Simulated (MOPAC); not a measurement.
# Ts check calculation of C₃H₆Cl₃InO (part 3 of 4)

Continued. System: C₃H₆Cl₃InO (In(OCMe2)Cl3). Method: PM6-D3, closed shell, dispersion D3 (MOPAC 23.2.5). The geometry was optimised with PM6-D3.

Geometry of the input (Å):
```
In -0.0001  0.0007  0.0019
O  2.2140  -0.0007  0.0068
C  3.0533  0.9134  -0.0020
C  4.4855  0.5161  0.0040
C  2.6972  2.3468  -0.0190
H  5.0157  0.8774  -0.8938
H  5.0234  0.9241  0.8766
H  4.6141  -0.5829  0.0316
H  2.0635  2.6323  0.8467
H  2.0780  2.6144  -0.9009
H  3.5586  3.0299  -0.0191
Cl -0.2886  -1.1460  -2.0220
Cl -0.5028  2.3046  -0.0471
Cl -0.2957  -1.0604  2.0710
```

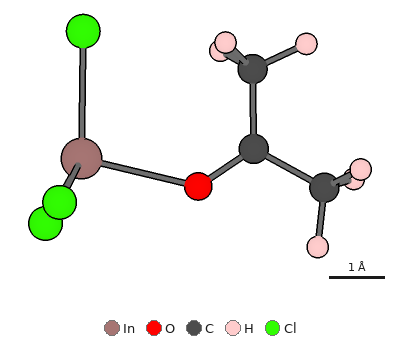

The input geometry (ball-and-stick view, seen on its broad side). Sticks mark near contacts.

What the program printed, continued:
```
           1    0.0057    0.1057    0.4891    0.0544    0.4033    0.0003    0.0320    0.0046
           2   -0.0003    0.0010   -0.1267    0.6371    0.0244    0.0069    0.1460   -0.0027
           3   -0.1376    0.0695   -0.4005   -0.1068    0.4839    0.2084    0.0325   -0.1884
           4    0.0023    0.0388    0.1826    0.0202    0.1508    0.0004    0.0120    0.0013
           5   -0.0025   -0.0096   -0.0149    0.2261    0.0482    0.0163   -0.2327    0.0034
           6   -0.1990    0.2953   -0.1384   -0.0274    0.0972   -0.0398   -0.0124    0.0933
           7    0.0011    0.0383    0.1465    0.0218    0.1163   -0.0051    0.1121    0.0001
           8    0.0016   -0.0117   -0.0019    0.1920    0.0543    0.0196   -0.2950    0.0047
           9    0.1310    0.3518   -0.0914   -0.0159    0.0177    0.0177   -0.0182    0.1549
          10    0.0015    0.0360    0.1516    0.0199    0.1227   -0.0026    0.0681   -0.0000
          11   -0.0002   -0.0179    0.0165    0.1853    0.0768    0.0266   -0.4540    0.0102
          12   -0.1010    0.4899   -0.1006   -0.0118   -0.0072   -0.1050   -0.0304    0.5390
          13   -0.0002    0.0459    0.1281    0.0285    0.0937   -0.0137    0.2713   -0.0013
          14    0.0080   -0.0100   -0.0059    0.1938    0.0481    0.0195   -0.2555    0.0010
          15    0.6859    0.3314   -0.0490   -0.0105   -0.0361    0.1933   -0.0154   -0.1233
          16   -0.0161    0.0307    0.0432    0.0074    0.0274   -0.0168    0.0296    0.0528
          17    0.0943   -0.0202    0.0152    0.0545    0.0163    0.0343   -0.1471   -0.0580
          18   -0.0011    0.1477   -0.0254   -0.0021   -0.0092   -0.0292   -0.0092    0.1628
          19    0.0165   -0.0082    0.0417    0.0052    0.0400    0.0136    0.0344   -0.0518
          20   -0.0917    0.0079   -0.0014    0.0514    0.0327   -0.0165   -0.1501    0.0629
          21    0.0037    0.1471   -0.0249   -0.0020   -0.0097   -0.0280   -0.0091    0.1601
          22    0.0010    0.0083    0.0480    0.0042    0.0407    0.0014   -0.0154   -0.0008
          23   -0.0029   -0.0050    0.0050    0.0535    0.0231    0.0071   -0.1357    0.0049
          24   -0.1470    0.1611   -0.0393   -0.0051    0.0074   -0.0644   -0.0107    0.2381
          25   -0.0513   -0.0121    0.0348    0.0075    0.0342    0.0091    0.0904    0.0046
          26   -0.1047   -0.0050   -0.0118    0.0558    0.0226   -0.0228   -0.0535    0.0474
          27    0.1961    0.0782   -0.0125   -0.0035   -0.0081    0.0749   -0.0026   -0.0471
          28    0.0517    0.0397    0.0373    0.0098    0.0174   -0.0181    0.0845   -0.0056
          29    0.1101    0.0007    0.0039    0.0583   -0.0006    0.0327   -0.0543   -0.0480
          30    0.1947    0.0785   -0.0126   -0.0035   -0.0080    0.0741   -0.0026   -0.0462
          31   -0.0006    0.0141    0.0346    0.0092    0.0241   -0.0050    0.1004   -0.0006
          32    0.0030   -0.0039    0.0015    0.0549    0.0178    0.0070   -0.1016    0.0005
          33    0.3323    0.1239   -0.0069   -0.0009   -0.0278    0.0643   -0.0072   -0.0763
          34   -0.2270    0.4287    0.3178    0.0397    0.1368   -0.1213   -0.2422   -0.4864
          35   -0.1625    0.0692    0.0275    0.3746   -0.1384    0.4458    0.1503    0.0297
          36    0.0532   -0.0532   -0.2847   -0.0724    0.3675   -0.1179    0.0159   -0.0494
          37    0.0093    0.0828    0.2214    0.0479    0.1601   -0.0258    0.4590   -0.0045
          38   -0.0004    0.0054   -0.0790    0.3582   -0.0033    0.0094    0.1779   -0.0010
          39   -0.1505    0.0191   -0.1099   -0.0427    0.1325    0.6441    0.0392   -0.0084
          40    0.2346   -0.3318    0.2734    0.0018    0.3713    0.1460   -0.1521    0.4964
          41    0.1674   -0.0658   -0.1822    0.3367    0.1529   -0.4531    0.1262   -0.0310
          42    0.0473   -0.0514   -0.2797   -0.0723    0.3614   -0.0982    0.0168   -0.0460

   Root No.       9        10        11        12        13        14        15        16

                 1 A'      2 A'      3 A"      4 A"      3 A'      5 A"      4 A'      5 A'

                  61.8      84.2      84.5     103.3     107.7     139.2     170.3     258.0

           1   -0.2339    0.2559    0.0407    0.0201   -0.4375    0.0005    0.0013    0.4641
           2    0.0992   -0.3659   -0.0523    0.0156   -0.3184   -0.0021   -0.0848    0.0149
           3   -0.0032    0.0502   -0.3263   -0.0750   -0.0019   -0.2375    0.0006    0.0006
           4   -0.0886    0.0946    0.0152    0.0071   -0.1557   -0.0015   -0.0227   -0.3087
           5   -0.2115   -0.0830   -0.0143   -0.0093    0.2522    0.0077    0.4031    0.0921
           6    0.0004    0.0346   -0.2369    0.0760   -0.0001    0.8114   -0.0028   -0.0012
           7   -0.0504    0.0097    0.0032    0.0039   -0.0814   -0.0008    0.1904   -0.3130
           8   -0.2083    0.0008   -0.0008   -0.0052    0.1574    0.0011    0.1416    0.1248
           9    0.0023    0.0079   -0.0535    0.0582   -0.0006    0.1839   -0.0001   -0.0027
          10   -0.0599    0.0423    0.0074    0.0051   -0.1098    0.0002    0.0729   -0.4616
          11   -0.2352    0.1208    0.0173   -0.0035    0.0301   -0.0024   -0.3117   -0.3266
          12    0.0030   -0.0188    0.1229   -0.1096   -0.0049   -0.2862    0.0022    0.0027
          13   -0.0491   -0.1005   -0.0119   -0.0060    0.0898   -0.0005    0.5039   -0.2451
          14   -0.2051   -0.0297   -0.0048   -0.0069    0.1996   -0.0011    0.2197    0.1220
          15    0.0036    0.0063   -0.0369    0.1293   -0.0001   -0.0121    0.0016   -0.0028
          16   -0.0155   -0.0027    0.0380   -0.1872   -0.0316   -0.0533    0.0565   -0.0919
          17   -0.0729    0.0461    0.0170   -0.4602   -0.0265    0.1137   -0.1437   -0.1597
          18    0.0001   -0.0102    0.0619   -0.3325   -0.0151   -0.0678    0.0008    0.0003
          19   -0.0147    0.0082   -0.0356    0.1874   -0.0143    0.0517    0.0597   -0.0900
          20   -0.0706    0.0520   -0.0023    0.4412    0.0151   -0.1113   -0.1451   -0.1623
          21    0.0003   -0.0107    0.0626   -0.3577   -0.0160   -0.0623    0.0016    0.0044
          22   -0.0247    0.0409    0.0054    0.0042   -0.0610    0.0018   -0.0871   -0.2588
          23   -0.0691    0.0386    0.0053    0.0120    0.0063   -0.0039   -0.1039   -0.1140
          24    0.0022   -0.0029    0.0292    0.4742    0.0222   -0.2201    0.0002   -0.0003
          25   -0.0152   -0.0385    0.0263    0.0074    0.0370    0.0025    0.1401   -0.0673
          26   -0.0605   -0.0213   -0.0014   -0.0144    0.0777    0.0329    0.0923    0.0509
          27    0.0006   -0.0004    0.0119    0.0484    0.0009   -0.0119   -0.0119   -0.0006
          28   -0.0153   -0.0315   -0.0352   -0.0123    0.0366   -0.0025    0.1418   -0.0657
          29   -0.0599   -0.0207   -0.0044    0.0082    0.0776   -0.0339    0.0929    0.0511
          30    0.0017   -0.0008    0.0114    0.0480   -0.0009   -0.0114    0.0110   -0.0023
          31   -0.0146   -0.0448   -0.0054   -0.0033    0.0508    0.0001    0.1859   -0.0577
          32   -0.0593    0.0114    0.0010   -0.0000    0.0262   -0.0006    0.0113    0.0202
          33    0.0013    0.0049   -0.0404    0.0331    0.0002   -0.0341    0.0025    0.0004
          34    0.4737   -0.2189    0.0755   -0.0276    0.1778   -0.0923   -0.0502    0.0075
          35    0.1976    0.4851   -0.3150   -0.0521    0.0607   -0.1210    0.0230    0.0150
          36   -0.1686   -0.3141   -0.0210   -0.0028   -0.1976   -0.0613   -0.0397    0.0311
          37   -0.3518   -0.0774   -0.0161   -0.0255    0.5930   -0.0011   -0.4172    0.0577
          38    0.0006   -0.2435   -0.0175    0.0025    0.0096    0.0046   -0.1642   -0.0181
          39    0.0035   -0.0860    0.6985    0.0511    0.0119    0.1539   -0.0002    0.0011
          40    0.4683   -0.1914   -0.1388    0.0095    0.1794    0.0944   -0.0493    0.0076
          41    0.2104    0.4029    0.4274    0.0412    0.0806    0.1167    0.0254    0.0135
          42    0.1635    0.2928    0.0361   -0.0265    0.1930   -0.0684    0.0374   -0.0313

   Root No.      17        18        19        20        21        22        23        24

                 6 A"      6 A'      7 A'      8 A'      7 A"      8 A"      9 A'      9 A"

                 295.3     388.0     423.2     437.8     451.2     486.5     574.2     902.2

           1   -0.0001    0.1295    0.1215    0.0408   -0.0008   -0.0008   -0.1407   -0.0001
           2   -0.0002   -0.0313    0.1095   -0.5358    0.0132    0.0006    0.0141    0.0001
           3    0.0005    0.0006   -0.0025    0.0126    0.5645    0.0206   -0.0005    0.0051
           4    0.0007    0.0306   -0.2334   -0.0333   -0.0002    0.0023    0.6301    0.0013
           5   -0.0016    0.0153   -0.3045   -0.0561   -0.0003   -0.0004   -0.4855    0.0007
           6    0.0220    0.0000   -0.0002   -0.0003   -0.0011   -0.3238    0.0066   -0.0066
           7   -0.0004    0.0332   -0.3318   -0.0584   -0.0003    0.0019   -0.0833    0.0015
           8   -0.0009    0.0194   -0.1552   -0.0221   -0.0004    0.0094    0.2462   -0.0001
           9   -0.0236   -0.0003    0.0068    0.0016   -0.0241    0.7111   -0.0024    0.0106
          10    0.0004    0.0198   -0.2435   -0.0423   -0.0003    0.0015   -0.1505   -0.0022
          11    0.0019   -0.0256    0.2918    0.0480    0.0003   -0.0030   -0.0686    0.0013
          12    0.0047    0.0003   -0.0034   -0.0005    0.0070   -0.0361    0.0006    0.2959
          13   -0.0001   -0.0264    0.4409    0.1021    0.0001   -0.0035   -0.0140    0.0016
          14   -0.0019   -0.0021    0.0407    0.0105    0.0001   -0.0016    0.3386   -0.0035
          15   -0.1221    0.0001    0.0004    0.0003    0.0070   -0.0690   -0.0041   -0.3191
          16   -0.0022    0.0111   -0.1222   -0.0217    0.0079   -0.2325    0.0067   -0.3966
          17   -0.0172   -0.0140    0.1623    0.0284   -0.0033    0.0840   -0.1255    0.1358
          18   -0.0073    0.0003   -0.0041   -0.0005    0.0055   -0.1256   -0.0038   -0.1325
          19    0.0023    0.0112   -0.1202   -0.0211   -0.0080    0.2292    0.0113    0.3848
          20    0.0180   -0.0143    0.1649    0.0288    0.0036   -0.0876   -0.1272   -0.1324
          21   -0.0083    0.0003   -0.0040   -0.0010    0.0054   -0.1227    0.0071   -0.1284
          22    0.0006   -0.0064    0.0809    0.0140   -0.0001    0.0032   -0.2233    0.0079
          23    0.0012   -0.0096    0.1078    0.0185    0.0002   -0.0044   -0.0513   -0.0038
          24    0.0257   -0.0001   -0.0003   -0.0001    0.0057   -0.1687   -0.0005   -0.1508
          25   -0.4657   -0.0140    0.1840    0.0323    0.0007   -0.0504    0.0287    0.0961
          26   -0.0853   -0.0078    0.1525    0.0320   -0.0056    0.2497    0.1534   -0.4010
          27   -0.3457   -0.0009   -0.0092   -0.0066    0.0038   -0.1493   -0.0002    0.1480
          28    0.4717   -0.0141    0.1835    0.0319   -0.0005    0.0482    0.0283   -0.0983
          29    0.0789   -0.0076    0.1462    0.0306    0.0060   -0.2583    0.1522    0.4055
          30   -0.3400    0.0011    0.0055    0.0059    0.0037   -0.1434   -0.0029    0.1382
          31   -0.0041   -0.0194    0.2798    0.0575    0.0002   -0.0025    0.0579   -0.0009
          32    0.0048    0.0142   -0.1695   -0.0312   -0.0001    0.0012    0.0296    0.0008
          33    0.5364   -0.0002    0.0004   -0.0002    0.0048   -0.1583   -0.0008    0.1644
          34   -0.0019   -0.0662   -0.0106    0.0459   -0.0730    0.0007    0.0009    0.0005
          35   -0.0011   -0.2746   -0.0500    0.1736   -0.2878   -0.0064   -0.0027    0.0003
          36    0.0016   -0.4768   -0.0857    0.3088   -0.5033   -0.0138   -0.0015   -0.0005
          37   -0.0016   -0.1297   -0.0437   -0.1609    0.0003    0.0007   -0.0121    0.0000
          38    0.0018    0.5867   -0.0941    0.6273   -0.0012   -0.0005    0.0002   -0.0000
          39    0.0825   -0.0125    0.0014   -0.0136    0.0017    0.0008   -0.0001   -0.0029
          40    0.0004   -0.0679   -0.0112    0.0474    0.0745   -0.0007    0.0008   -0.0005
          41    0.0013   -0.2546   -0.0469    0.1617    0.2653    0.0058   -0.0026   -0.0004
          42    0.0014    0.4881    0.0887   -0.3181   -0.5126   -0.0139    0.0016   -0.0005

   Root No.      25        26        27        28        29        30        31        32

                10 A'     11 A'     12 A'     10 A"     13 A'     14 A'     11 A"     12 A"

                 947.0     979.1    1061.9    1092.8    1188.1    1193.2    1207.5    1208.1

           1    0.0193   -0.0062    0.0225   -0.0002   -0.0046    0.0034    0.0000    0.0001
           2   -0.0030    0.0024   -0.0002    0.0000    0.0040   -0.0079   -0.0000   -0.0000
           3    0.0001   -0.0001    0.0001    0.0036   -0.0001    0.0002    0.0002    0.0014
           4   -0.2168    0.0582   -0.3637    0.0037    0.0170    0.0234   -0.0001   -0.0003
           5   -0.1156   -0.0814   -0.3088    0.0019   -0.0082    0.0397    0.0001   -0.0003
           6    0.0005    0.0010    0.0022   -0.0804   -0.0000   -0.0006    0.0021   -0.0083
           7   -0.1215    0.0435   -0.1045   -0.0001    0.0282    0.0126   -0.0002   -0.0024
           8   -0.1159   -0.0490   -0.0831    0.0067    0.0184   -0.0524   -0.0003    0.0006
           9    0.0029    0.0003    0.0058    0.5272    0.0002    0.0009    0.0057    0.0056
          10    0.4686   -0.1516    0.2558   -0.0038   -0.1180   -0.0804    0.0012    0.0057
          11   -0.2415   -0.3548    0.1811   -0.0041   -0.2017   -0.0866    0.0036   -0.0041
          12    0.0033    0.0026   -0.0033   -0.3106    0.0013    0.0022   -0.0003   -0.2513
          13   -0.3430    0.1578    0.2143   -0.0003    0.0865   -0.2479    0.0019   -0.0005
          14    0.3496    0.3222    0.3067   -0.0071   -0.0551    0.0654   -0.0008    0.0011
          15   -0.0059   -0.0017   -0.0065   -0.2927   -0.0018   -0.0038   -0.2462   -0.0153
          16    0.0833   -0.2340    0.2504    0.3335    0.2719    0.1433    0.0254   -0.1231
          17    0.0115    0.2330   -0.1352   -0.1115    0.4027    0.1737   -0.0407    0.4135
          18    0.0079   -0.0012    0.0449    0.0999    0.3469    0.1702   -0.0043    0.0497
          19    0.0805   -0.2511    0.2542   -0.3304    0.2714    0.1418   -0.0330    0.1090
          20    0.0114    0.2392   -0.1384    0.1129    0.3717    0.1641    0.0280   -0.4190
          21   -0.0080   -0.0044   -0.0408    0.0969   -0.3675   -0.1804    0.0050    0.0852
          22    0.3280    0.4699   -0.2492   -0.0028   -0.2218   -0.0971    0.0035    0.0006
          23   -0.0267   -0.0047   -0.0057    0.0031   -0.0576   -0.0267    0.0000    0.0190
          24    0.0007    0.0019   -0.0015    0.1049    0.0143    0.0018   -0.0409    0.7408
          25    0.0097   -0.0527   -0.0425    0.0602   -0.2034    0.4585    0.3200    0.0250
          26    0.3367   -0.1374   -0.1582   -0.3310    0.0908   -0.0956    0.3178    0.0187
          27   -0.0238    0.0126    0.0170    0.1013   -0.1888    0.3922    0.0863    0.0089
          28    0.0090   -0.0518   -0.0446   -0.0603   -0.2153    0.4612   -0.3219   -0.0198
          29    0.3359   -0.1379   -0.1476    0.3382    0.0848   -0.1075   -0.3198   -0.0241
          30    0.0173   -0.0110   -0.0114    0.0940    0.1857   -0.3815    0.0866    0.0030
          31    0.1286   -0.2331   -0.2371    0.0020    0.0382   -0.0457   -0.0043   -0.0011
          32   -0.1653    0.3999    0.4218   -0.0041   -0.0498    0.0216    0.0059    0.0016
          33    0.0024   -0.0054   -0.0041    0.0841    0.0108    0.0029    0.7135    0.0454
          34    0.0003    0.0004    0.0006    0.0006    0.0007   -0.0008    0.0000    0.0003
          35    0.0009   -0.0007    0.0002   -0.0001   -0.0008    0.0017   -0.0001   -0.0002
          36    0.0010   -0.0001    0.0008   -0.0020   -0.0004    0.0010   -0.0004   -0.0008
          37    0.0002    0.0017    0.0014    0.0000    0.0073   -0.0154    0.0001   -0.0001
          38    0.0007   -0.0005   -0.0004   -0.0000   -0.0033    0.0051    0.0000    0.0000
          39   -0.0000    0.0000   -0.0000   -0.0023    0.0001   -0.0003   -0.0035   -0.0006
          40    0.0003    0.0004    0.0006   -0.0006    0.0007   -0.0008   -0.0001   -0.0003
          41    0.0009   -0.0007    0.0001    0.0001   -0.0008    0.0017    0.0001    0.0002
          42   -0.0010    0.0001   -0.0009   -0.0020    0.0004   -0.0011   -0.0004   -0.0008

   Root No.      33        34        35        36        37        38        39        40

                15 A'     16 A'     17 A'     18 A'     13 A"     19 A'     14 A"     20 A'

                1303.5    1314.3    1355.4    1676.6    2631.6    2665.3    2667.3    2671.3
```

Time and hardware: the MOPAC run behind this (14 atoms in its input) took 1.6 s on one thread of Arm Neoverse N1. The command was `mopac c3h6cl3ino.mop`. The host was shared with other jobs.
